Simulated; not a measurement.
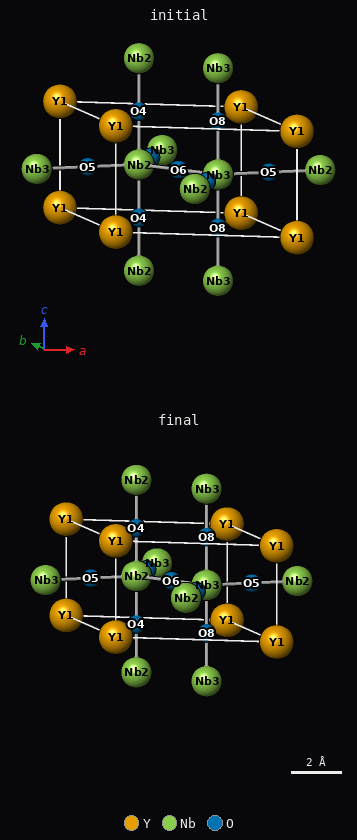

The structure of crystalline YNb2O5 (a generated structure, set up in P6/mmm) (coarse preliminary run) before (top) and after (bottom) a relaxation, at one scale.

The picture is a ball-and-stick view of the cell of the calculation, seen slightly off an axis.

Method: DFT PBE, scalar-relativistic, plane waves, PAW.

Input file:
```yaml
crystal:
  lattice:
    - [7.48047714, 0.0, 0.0]
    - [-3.74023857, 6.47828324, 0.0]
    - [0.0, 0.0, 4.32239026]
  atoms:
    - { symbol: "Y", position: [0.0, 0.0, 0.0] }
    - { symbol: Nb, position: [0.33333333, 0.66666667, 0.5] }
    - { symbol: Nb, position: [0.66666667, 0.33333333, 0.5] }
    - { symbol: O, position: [0.33333333, 0.66666667, 0.0] }
    - { symbol: O, position: [0.0, 0.5, 0.5] }
    - { symbol: O, position: [0.5, 0.5, 0.5] }
    - { symbol: O, position: [0.5, 0.0, 0.5] }
    - { symbol: O, position: [0.66666667, 0.33333333, 0.0] }
basis:
  ecutwfc: 420
kpoints:
  mp_grid: { grid: [3, 3, 4] }
hamiltonian:
  xc: pbe
scf:
  occupations: { method: gaussian, width: 0.1 }
  lower_state_search: "off"
output:
  forces: true
  stress: true
  eigenvalues: true
  populations: true
magnetization:
  spin_polarized: true
relax:
  adjacent_minimum: "off"
  f_tol: 0.04
  max_steps: 70
  cell: { stress_tol: 0.4 }
```

Run as
```bash
dft run input.yaml --threads 1 --pin off --max-ram 2560MiB --backend cpu --events-out ev --progress --plain --runs-dir out
```

Summarise the run.

After 5 accepted moves (7 points after the start) the energy has fallen by 662 meV per atom. All forces vanish by symmetry, so only the cell relaxes. Pressure: −21.01 GPa at the start and 0.03 GPa at the end. At 2 points the geometry stayed and the basis and grid were re-selected for the new cell (energy shift of 3.4 meV per atom at most each time). The atoms keep their places relative to the cell (all moves are under 0.005 Å). Cell: a = b 7.480 → 6.640 Å (−11.2 %), c 4.322 → 3.915 Å (−9.4 %). Volume −28.6 %. Near-neighbour distances that change, for instance: Nb2–O5 2.159 → 1.917 Å, Nb2–O4 2.161 → 1.958 Å. The space group stays P6/mmm (No. 191).

Run time: the PBE cell relaxation behind this (8 atoms in its input) took 1.9 min of wall time on one thread of Intel Xeon at 2.7 GHz, with a peak memory of 0.61 GiB. The host was shared, so the time is rough. The program was a development build.
